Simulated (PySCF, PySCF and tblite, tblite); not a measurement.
# C4H6F4: conformers and averaged spectra, part 3 of 4

PySCF and tblite. Atoms count from 0.

## 11. Couplings, conformer 4: B3LYP/pcJ-1+6-31G*

The job: settings as JSON, then the geometry in Å.

```
{"job": {"xc": "B3LYP", "basis": {"default": "6-31G*", "H": "pcJ-1", "F": "pcJ-1"}, "nuclei": ["H", "F", "P", "Si", "B"], "kind": "j"}, "charge": 0, "multiplicity": 1}
F      2.969592    -0.323938     0.354712
C      1.906996    -0.034984    -0.459991
C      0.607340    -0.153851     0.327062
C     -0.594864     0.164887    -0.558971
C     -1.889013     0.050390     0.222448
F     -2.083492    -1.180851     0.714936
F     -2.957312     0.329859    -0.540461
F     -1.934381     0.891674     1.264838
H      1.942591    -0.747510    -1.290941
H      2.062186     0.982992    -0.833010
H      0.640600     0.535426     1.173461
H      0.522434    -1.168903     0.720885
H     -0.657073    -0.529517    -1.399159
H     -0.536285     1.183853    -0.946597
```

The program printed:

```text
coarse grid: 12408 points
cycle   1  E = -555.2645253540  dE =  1.011e+00  |g| = 1.012e+00  |ddm| = 3.053e+00
cycle   2  E = -555.0778967272  dE =  1.866e-01  |g| = 1.549e+00  |ddm| = 1.353e+00
cycle   3  E = -555.4283264850  dE = -3.504e-01  |g| = 7.818e-02  |ddm| = 8.255e-01
cycle   4  E = -555.4292388582  dE = -9.124e-04  |g| = 4.617e-02  |ddm| = 9.493e-02
cycle   5  E = -555.4297375085  dE = -4.987e-04  |g| = 5.085e-03  |ddm| = 4.048e-02
cycle   6  E = -555.4297424073  dE = -4.899e-06  |g| = 1.979e-03  |ddm| = 4.902e-03
final grid: 123480 points
cycle   7  E = -555.4364008565  dE = -1.659e-04  |g| = 9.485e-03  |ddm| = 1.815e-02
cycle   8  E = -555.4363834126  dE =  1.744e-05  |g| = 1.411e-02  |ddm| = 1.424e-02
cycle   9  E = -555.4364159270  dE = -3.251e-05  |g| = 6.959e-04  |ddm| = 8.647e-03
cycle  10  E = -555.4364159850  dE = -5.804e-08  |g| = 3.791e-04  |ddm| = 7.608e-04
cycle  11  E = -555.4364160139  dE = -2.884e-08  |g| = 3.947e-05  |ddm| = 2.912e-04
cycle  12  E = -555.4364160141  dE = -2.262e-10  |g| = 1.710e-05  |ddm| = 3.416e-05
converged SCF energy = -555.4364160141

Indirect spin-spin couplings (Hz)
  i      j    bonds     total        FC       PSO       DSO        SD
  0 F    5 F    5      0.514     0.032     1.343    -0.448    -0.413
  0 F    6 F    5      7.884     3.698     2.270    -0.804     2.720
  0 F    7 F    5      0.501     0.025     1.331    -0.446    -0.409
  0 F    8 H    2     52.018    46.349    10.332    -1.241    -3.422
  0 F    9 H    2     52.030    46.364    10.329    -1.240    -3.423
  0 F   10 H    3      7.872     6.679     1.584    -0.006    -0.384
  0 F   11 H    3      7.812     6.616     1.588    -0.009    -0.383
  0 F   12 H    4     -2.228    -1.716     0.365    -0.905     0.027
  0 F   13 H    4     -2.226    -1.714     0.365    -0.903     0.027
  5 F    6 F    2     72.859    42.404   -21.319    -0.354    52.127
  5 F    7 F    2     62.675    41.844   -29.524    -0.302    50.658
  5 F    8 H    5     -0.180     0.008     0.171    -0.303    -0.055
  5 F    9 H    5      1.231     1.477     0.683    -0.888    -0.042
  5 F   11 H    4      1.259     1.287    -1.305     1.517    -0.240
  5 F   12 H    3      0.883     0.503     0.599     0.154    -0.374
  5 F   13 H    3     22.141    23.556     0.598    -2.055     0.042
  6 F    7 F    2     72.124    41.732   -21.359    -0.353    52.105
  6 F   10 H    4     -1.876    -1.246     0.677    -1.247    -0.060
  6 F   11 H    4     -1.869    -1.241     0.679    -1.248    -0.059
  6 F   12 H    3      1.013     1.148     0.146     0.206    -0.487
  6 F   13 H    3      1.085     1.222     0.142     0.213    -0.491
  7 F    8 H    5      1.243     1.491     0.683    -0.887    -0.043
  7 F    9 H    5     -0.181     0.007     0.167    -0.301    -0.055
  7 F   10 H    4      1.301     1.330    -1.315     1.527    -0.241
  7 F   12 H    3     22.073    23.487     0.599    -2.055     0.042
  7 F   13 H    3      0.830     0.447     0.603     0.152    -0.372
  8 H    9 H    2     -8.642    -7.998     1.499    -2.144         -
  8 H   10 H    3     12.377    13.335     1.705    -2.663         -
  8 H   11 H    3      4.937     5.004     0.019    -0.086         -
  8 H   12 H    4      0.214    -0.234    -1.174     1.621         -
  8 H   13 H    4     -0.323    -0.203     0.142    -0.262         -
  9 H   10 H    3      4.915     4.984     0.021    -0.089         -
  9 H   11 H    3     12.378    13.337     1.705    -2.664         -
  9 H   12 H    4     -0.322    -0.202     0.144    -0.264         -
  9 H   13 H    4      0.212    -0.238    -1.178     1.628         -
 10 H   11 H    2    -12.966   -12.715     1.256    -1.507         -
 10 H   12 H    3     14.396    15.252     1.620    -2.476         -
 10 H   13 H    3      3.896     3.909    -0.085     0.072         -
 11 H   12 H    3      3.938     3.950    -0.088     0.076         -
 11 H   13 H    3     14.409    15.265     1.620    -2.477         -
 12 H   13 H    2    -14.169   -13.888     1.349    -1.630         -
```

It took 82 s on 1 thread of Arm Neoverse N1, shared host; peak memory 0.95 GiB.

This run: HOMO -9.37 eV, LUMO 1.00 eV; dipole 2.13 D.

## 12. Boltzmann average: properties at PBE0/pcSseg-1

The job: settings as JSON, then the geometry in Å.

```
{"job": {"study": "conf", "smiles": "FCCCC(F)(F)F", "search": {"seed": 9152, "n_embed": 90, "ff_keep": 18, "window": 1.5, "nmax": 5, "temps": [220, 298.15, 320, 350, 400], "t_ref": 298.15, "order": 0.0005, "w0": 0}, "level": {"nmr": {"xc": "PBE0", "basis": "pcSseg-1"}, "j": {"xc": "B3LYP", "basis": {"default": "6-31G*", "H": "pcJ-1", "F": "pcJ-1"}, "nuclei": ["H", "F", "P", "Si", "B"]}}, "kind": "conf"}, "charge": 0, "multiplicity": 1}
F     -2.220148    -1.128889    -0.562546
C     -1.952688     0.062300     0.065509
C     -0.534110     0.515097    -0.248686
C      0.492447    -0.490752     0.275223
C      1.902652    -0.033654    -0.032666
F      2.190579     1.146823     0.540955
F      2.120752     0.121960    -1.346262
F      2.823038    -0.904012     0.408238
H     -2.095481    -0.110428     1.137087
H     -2.688503     0.784051    -0.300737
H     -0.371587     1.491713     0.209255
H     -0.423047     0.614348    -1.330309
H      0.343072    -1.464441    -0.195488
H      0.412345    -0.604590     1.358261
```

The program printed:

```text
conformer  sym    E(xTB)   E(DFT)   G(298.15 K)  weight  dipole/D
    1     C1      0.000    0.000    0.000   0.6593    2.345
    2     C1      0.468    0.404    0.581   0.2471    1.969
    3     C1      1.047    1.554    1.547   0.0485    1.904
    4     Cs      1.007    1.333    1.589   0.0451    2.118

mean shielding (ppm) by class
class atoms           220 K   298.15 K      320 K      350 K      400 K
  0 F  0            424.152    423.738     423.61    423.435    423.155
  1 C  1            101.799    101.835    101.836    101.835    101.828
  2 C  2            158.245    158.308    158.324    158.344    158.374
  3 C  3            151.874    152.119     152.17    152.229     152.31
  4 C  4             50.734     50.739     50.742     50.748     50.759
  5 F  5,6,7        256.757    256.555    256.509    256.451    256.369
  6 H  8,9           26.879     26.877     26.877     26.877     26.877
  7 H  10,11         29.798     29.786     29.782     29.778     29.771
  8 H  12,13         29.433     29.444     29.447     29.452     29.459
```

It took 7.4 min on 1 thread of Arm Neoverse N1, shared host. This counts the runs that the step sums up.

The search (ETKDG and KDG, MMFF94s, GFN2-xTB) embedded 90 structures, kept 5 distinct ones after the force field and 5 after xTB; 4 were carried on (window 1.5 kcal/mol at the search's own energies). Energies: PBE0/pcSseg-1 with D3(BJ).

Conformer by conformer (298 K):

```
no.  group  mirror pair  ΔE xTB  ΔE DFT    ΔG  weight (%)  μ (D)  F0–C1–C2–C3 (°)  C1–C2–C3–C4 (°)     A, B, C (GHz)
  1     C1          yes    0.00    0.00  0.00        65.9   2.35              -62             -180  4.14, 0.95, 0.92
  2     C1          yes    0.47    0.40  0.58        24.7   1.97               64               82  3.79, 1.12, 1.09
  3     C1          yes    1.05    1.55  1.55         4.8   1.90             -168              -65  4.25, 1.03, 0.99
  4     Cs           no    1.01    1.33  1.59         4.5   2.12              180             -180  4.74, 0.84, 0.82
```

Energies in kcal/mol. ΔG holds xTB vibrations and rotation, symmetry numbers and mirror pairs.

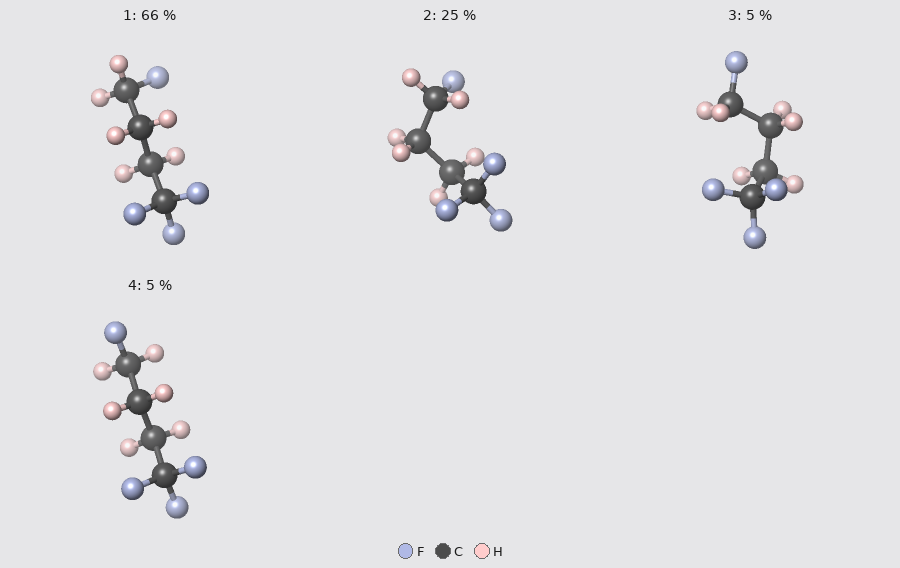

The conformers with their weights.

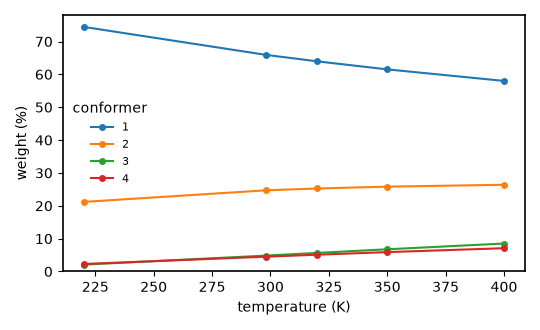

Weights against temperature.

Other ways of weighting, at the same temperature:

```
                                  scheme    1   2   3   4  mean μ (D)
                         DFT free energy   66  25   5   5        2.22
            DFT energy, symmetry counted   61  31   4   3        2.20
                        DFT energy alone   59  30   4   6        2.20
            xTB energy, symmetry counted   58  26  10   5        2.19
                         xTB free energy   61  21  11   7        2.20
                   lowest conformer only  100   0   0   0        2.35
                           equal weights   25  25  25  25        2.08
conformers found from three starts alone    0   0  52  48        2.01
```

Shifts against references run at the same level (1H TMS 31.72, 13C TMS 186.9, 19F CFCl3 170.9 ppm of shielding), by class of atoms, at 298 K:

```
     atoms                         environment   no. 1   no. 2   no. 3  average
        C4                          CF3 carbon   136.1   136.6   135.7    136.2
        C1                 sp3 CH2 bonded to F    85.5    83.6    86.2     85.1
        C3                             sp3 CH2    36.0    31.9    34.7     34.8
        C2                             sp3 CH2    28.8    28.3    27.8     28.6
    H8, H9  hydrogen on an sp3 CH2 bonded to F    4.82    4.92    4.86     4.84
  H12, H13              hydrogen on an sp3 CH2    2.28    2.35    2.18     2.27
  H10, H11              hydrogen on an sp3 CH2    1.91    1.91    2.13     1.93
F5, F6, F7             fluorine of a CF3 group   -86.5   -83.7   -82.8    -85.6
        F0           fluorine on an sp3 carbon  -253.2  -255.3  -241.9   -252.8
```

Couplings (Hz, B3LYP/pcJ-1+6-31G*; one pair named for each class), from conformers that hold 100 % of the weight:

```
   pair  bonds  no. 1  no. 2  no. 3  average
  F5–F6      2   70.8   72.7   71.9     71.3
  F0–H8      2   53.3   53.2   52.4     53.2
H12–H13      2  -14.6  -15.8  -15.4    -14.9
H10–H11      2  -14.6  -15.9  -14.2    -14.8
  H8–H9      2   -9.6  -10.1   -9.3     -9.7
 F0–H10      3   25.7   26.6    9.6     24.3
H10–H12      3   13.5    0.9    3.2     10.0
 F5–H12      3    8.5    9.4    9.4      8.7
 H8–H11      3    7.3    7.6    4.9      7.2
H10–H13      3    3.8   10.2    9.7      5.7
 H8–H10      3    2.7    2.5   11.9      3.5
 H8–H12      4   -0.5   -0.9   -0.6     -0.6
```

Effective distances for nuclear Overhauser effects, ⟨r⁻⁶⟩^(−1/6) over all pairs of two classes (Å): H8···H10 2.59; H10···H12 2.66; H8···H12 3.07.

## 13. Shieldings, conformer 1: WP04/def2-SVP

The job: settings as JSON, then the geometry in Å.

```
{"job": {"xc": "WP04", "basis": "def2-SVP", "kind": "nmr", "pop": false}, "charge": 0, "multiplicity": 1}
F     -2.161945    -1.144827    -0.537242
C     -1.948411     0.065976     0.065838
C     -0.530344     0.522597    -0.237725
C      0.493124    -0.496445     0.273207
C      1.899195    -0.034639    -0.039853
F      2.163397     1.147111     0.534301
F      2.092288     0.112042    -1.355157
F      2.808625    -0.906863     0.405359
H     -2.112353    -0.076396     1.140457
H     -2.687711     0.765862    -0.338879
H     -0.358201     1.492914     0.234952
H     -0.412425     0.640673    -1.318017
H      0.338136    -1.465928    -0.204958
H      0.415946    -0.622548     1.355552
```

The program printed:

```text
coarse grid: 12408 points
cycle   1  E = -565.2051525226  dE =  9.855e-01  |g| = 1.390e+00  |ddm| = 3.868e+00
cycle   2  E = -564.7616272392  dE =  4.435e-01  |g| = 2.184e+00  |ddm| = 2.653e+00
cycle   3  E = -565.5220348277  dE = -7.604e-01  |g| = 1.317e-01  |ddm| = 1.740e+00
cycle   4  E = -565.5256503242  dE = -3.615e-03  |g| = 5.479e-02  |ddm| = 1.798e-01
cycle   5  E = -565.5263598811  dE = -7.096e-04  |g| = 1.322e-02  |ddm| = 5.886e-02
cycle   6  E = -565.5263990873  dE = -3.921e-05  |g| = 2.495e-03  |ddm| = 1.395e-02
cycle   7  E = -565.5264001382  dE = -1.051e-06  |g| = 7.710e-04  |ddm| = 2.507e-03
final grid: 123480 points
cycle   8  E = -565.6290312669  dE = -6.710e-05  |g| = 1.047e-02  |ddm| = 3.513e-02
cycle   9  E = -565.6290071353  dE =  2.413e-05  |g| = 1.562e-02  |ddm| = 1.985e-02
cycle  10  E = -565.6290532531  dE = -4.612e-05  |g| = 8.913e-04  |ddm| = 1.192e-02
cycle  11  E = -565.6290534065  dE = -1.534e-07  |g| = 2.412e-04  |ddm| = 1.045e-03
cycle  12  E = -565.6290534181  dE = -1.158e-08  |g| = 3.950e-05  |ddm| = 2.390e-04
cycle  13  E = -565.6290534184  dE = -2.598e-10  |g| = 1.962e-05  |ddm| = 5.062e-05
converged SCF energy = -565.6290534184

GIAO shielding tensors (ppm)
atom      isotropic    diamagn.    paramagn.     s11        s22        s33       span
  0 F      424.990     475.713     -50.723    392.223    435.651    447.097     54.874
  1 C      106.412     243.976    -137.565     71.455     92.532    155.248     83.793
  2 C      157.717     252.752     -95.035    145.774    157.354    170.024     24.251
  3 C      151.961     256.069    -104.108    133.156    150.065    172.662     39.506
  4 C       54.360     249.420    -195.060     50.200     52.313     60.567     10.367
  5 F      285.533     475.901    -190.368    199.108    293.284    364.206    165.099
  6 F      286.128     475.710    -189.582    201.236    294.137    363.011    161.775
  7 F      279.288     469.613    -190.324    193.170    283.456    361.239    168.069
  8 H       27.800      30.195      -2.395     23.805     27.914     31.680      7.875
  9 H       27.449      27.486      -0.037     23.322     27.553     31.472      8.150
 10 H       30.489      33.304      -2.815     25.948     30.608     34.912      8.963
 11 H       29.947      33.338      -3.391     25.516     30.351     33.973      8.456
 12 H       29.553      33.276      -3.723     25.185     30.540     32.933      7.747
 13 H       30.213      33.601      -3.387     26.293     30.069     34.278      7.986
```

It took 21 s on 1 thread of Arm Neoverse N1, shared host; peak memory 0.75 GiB.

Key values: HOMO -10.83 eV, LUMO 0.14 eV; dipole 2.34 D.

## 14. Single-point energy, conformer 1: B97-D/6-31+G*

Changed since step 13:

```diff
@@ -1,2 +1,2 @@
-{"job": {"xc": "WP04", "basis": "def2-SVP", "kind": "nmr", "pop": false}, "charge": 0, "multiplicity": 1}
+{"job": {"xc": "B97-D", "basis": "6-31+G*", "kind": "sp"}, "charge": 0, "multiplicity": 1}
 F     -2.161945    -1.144827    -0.537242
```

The program printed:

```text
coarse grid: 12408 points
cycle   1  E = -554.9558392917  dE =  9.672e-01  |g| = 9.879e-01  |ddm| = 3.660e+00
cycle   2  E = -554.5916505991  dE =  3.642e-01  |g| = 1.806e+00  |ddm| = 2.692e+00
cycle   3  E = -555.1242561336  dE = -5.326e-01  |g| = 1.231e-01  |ddm| = 1.928e+00
cycle   4  E = -555.1271334844  dE = -2.877e-03  |g| = 5.881e-02  |ddm| = 2.254e-01
cycle   5  E = -555.1278638268  dE = -7.303e-04  |g| = 1.239e-02  |ddm| = 9.517e-02
cycle   6  E = -555.1278876450  dE = -2.382e-05  |g| = 5.594e-03  |ddm| = 1.654e-02
cycle   7  E = -555.1278932667  dE = -5.622e-06  |g| = 9.695e-04  |ddm| = 7.428e-03
final grid: 123480 points
cycle   8  E = -555.1151193229  dE = -1.979e-05  |g| = 2.073e-02  |ddm| = 1.216e-01
cycle   9  E = -555.1149674796  dE =  1.518e-04  |g| = 3.714e-02  |ddm| = 4.105e-02
cycle  10  E = -555.1151854907  dE = -2.180e-04  |g| = 1.712e-03  |ddm| = 2.753e-02
cycle  11  E = -555.1151860733  dE = -5.826e-07  |g| = 2.999e-04  |ddm| = 2.082e-03
cycle  12  E = -555.1151860864  dE = -1.306e-08  |g| = 1.126e-04  |ddm| = 4.006e-04
cycle  13  E = -555.1151860888  dE = -2.383e-09  |g| = 1.431e-05  |ddm| = 1.290e-04
cycle  14  E = -555.1151860888  dE = -3.388e-11  |g| = 7.186e-06  |ddm| = 2.545e-05
converged SCF energy = -555.1151860888
```

It took 27 s on 1 thread of Arm Neoverse N1, shared host; peak memory 0.59 GiB.

Key values: HOMO -8.12 eV, LUMO -0.11 eV; dipole 2.27 D.

## 15. Shieldings, conformer 2: WP04/def2-SVP

The job: settings as JSON, then the geometry in Å.

```
{"job": {"xc": "WP04", "basis": "def2-SVP", "kind": "nmr", "pop": false}, "charge": 0, "multiplicity": 1}
F      1.591067    -0.724355     1.605210
C      1.600489     0.129215     0.532729
C      0.706021    -0.454722    -0.551683
C     -0.740606    -0.626071    -0.070579
C     -1.518711     0.670682    -0.132309
F     -1.017111     1.610582     0.679431
F     -2.794339     0.481778     0.218410
F     -1.515709     1.181949    -1.371256
H      2.637731     0.206807     0.189059
H      1.247540     1.101265     0.890431
H      1.098580    -1.435247    -0.832738
H      0.735088     0.190336    -1.433337
H     -0.761830    -0.991166     0.958573
H     -1.268888    -1.341526    -0.704108
```

The program printed:

```text
coarse grid: 12408 points
cycle   1  E = -565.2058926663  dE =  9.848e-01  |g| = 1.388e+00  |ddm| = 3.875e+00
cycle   2  E = -564.7608780021  dE =  4.450e-01  |g| = 2.184e+00  |ddm| = 2.585e+00
cycle   3  E = -565.5208062418  dE = -7.599e-01  |g| = 1.364e-01  |ddm| = 1.688e+00
cycle   4  E = -565.5247081477  dE = -3.902e-03  |g| = 5.590e-02  |ddm| = 1.814e-01
cycle   5  E = -565.5254480435  dE = -7.399e-04  |g| = 1.276e-02  |ddm| = 5.803e-02
cycle   6  E = -565.5254833355  dE = -3.529e-05  |g| = 3.059e-03  |ddm| = 1.374e-02
cycle   7  E = -565.5254849514  dE = -1.616e-06  |g| = 8.829e-04  |ddm| = 3.075e-03
final grid: 123480 points
cycle   8  E = -565.6273644006  dE = -7.484e-05  |g| = 8.788e-03  |ddm| = 4.196e-02
cycle   9  E = -565.6273474439  dE =  1.696e-05  |g| = 1.304e-02  |ddm| = 1.683e-02
cycle  10  E = -565.6273804045  dE = -3.296e-05  |g| = 8.396e-04  |ddm| = 1.005e-02
cycle  11  E = -565.6273805355  dE = -1.310e-07  |g| = 2.404e-04  |ddm| = 9.696e-04
cycle  12  E = -565.6273805467  dE = -1.125e-08  |g| = 4.074e-05  |ddm| = 2.200e-04
cycle  13  E = -565.6273805470  dE = -2.382e-10  |g| = 2.269e-05  |ddm| = 4.905e-05
converged SCF energy = -565.6273805470

GIAO shielding tensors (ppm)
atom      isotropic    diamagn.    paramagn.     s11        s22        s33       span
  0 F      428.858     474.997     -46.139    397.432    435.136    454.006     56.574
  1 C      108.003     245.931    -137.928     74.365     91.465    158.179     83.813
  2 C      158.361     252.439     -94.079    150.498    156.784    167.800     17.301
  3 C      156.009     256.083    -100.074    142.381    151.791    173.855     31.474
  4 C       53.978     249.097    -195.118     50.017     50.899     61.019     11.001
  5 F      281.619     478.856    -197.237    202.076    284.704    358.077    156.001
  6 F      276.057     469.618    -193.560    190.235    278.238    359.700    169.465
  7 F      285.986     475.723    -189.737    199.209    291.962    366.787    167.578
  8 H       27.680      28.046      -0.367     23.682     27.670     31.686      8.004
  9 H       27.289      32.593      -5.304     23.627     28.341     29.900      6.273
 10 H       30.206      30.632      -0.426     25.869     28.742     36.007     10.138
 11 H       30.323      33.208      -2.884     25.797     30.494     34.679      8.882
 12 H       29.524      33.276      -3.752     25.681     29.861     33.029      7.348
 13 H       30.143      30.751      -0.607     25.719     29.549     35.162      9.443
```

Run time: 21 s. Hardware: 1 thread of Arm Neoverse N1, shared host; peak memory 0.76 GiB.

Key values: HOMO -10.70 eV, LUMO 0.10 eV; dipole 2.02 D.

## 16. Single-point energy, conformer 2: B97-D/6-31+G*

Changed since step 15:

```diff
@@ -1,2 +1,2 @@
-{"job": {"xc": "WP04", "basis": "def2-SVP", "kind": "nmr", "pop": false}, "charge": 0, "multiplicity": 1}
+{"job": {"xc": "B97-D", "basis": "6-31+G*", "kind": "sp"}, "charge": 0, "multiplicity": 1}
 F      1.591067    -0.724355     1.605210
```

The program printed:

```text
coarse grid: 12408 points
cycle   1  E = -554.9544506717  dE =  9.669e-01  |g| = 9.887e-01  |ddm| = 3.559e+00
cycle   2  E = -554.5898607953  dE =  3.646e-01  |g| = 1.808e+00  |ddm| = 2.836e+00
cycle   3  E = -555.1226173200  dE = -5.328e-01  |g| = 1.251e-01  |ddm| = 2.157e+00
cycle   4  E = -555.1256105098  dE = -2.993e-03  |g| = 5.940e-02  |ddm| = 1.789e-01
cycle   5  E = -555.1263563884  dE = -7.459e-04  |g| = 1.263e-02  |ddm| = 6.943e-02
cycle   6  E = -555.1263807647  dE = -2.438e-05  |g| = 5.718e-03  |ddm| = 1.678e-02
cycle   7  E = -555.1263865963  dE = -5.832e-06  |g| = 9.325e-04  |ddm| = 6.972e-03
final grid: 123480 points
cycle   8  E = -555.1125051847  dE = -1.950e-05  |g| = 2.249e-02  |ddm| = 1.026e-01
cycle   9  E = -555.1123236159  dE =  1.816e-04  |g| = 4.048e-02  |ddm| = 4.840e-02
cycle  10  E = -555.1125833110  dE = -2.597e-04  |g| = 1.861e-03  |ddm| = 3.228e-02
cycle  11  E = -555.1125840015  dE = -6.905e-07  |g| = 2.921e-04  |ddm| = 1.967e-03
cycle  12  E = -555.1125840138  dE = -1.230e-08  |g| = 1.160e-04  |ddm| = 3.596e-04
cycle  13  E = -555.1125840163  dE = -2.496e-09  |g| = 1.422e-05  |ddm| = 1.276e-04
cycle  14  E = -555.1125840163  dE = -3.467e-11  |g| = 7.461e-06  |ddm| = 2.595e-05
converged SCF energy = -555.1125840163
```

Run time: 28 s. Hardware: 1 thread of Arm Neoverse N1, shared host; peak memory 0.6 GiB.

In short: HOMO -8.00 eV, LUMO -0.26 eV; dipole 2.01 D.

(Part 3 of 4 ends here.)
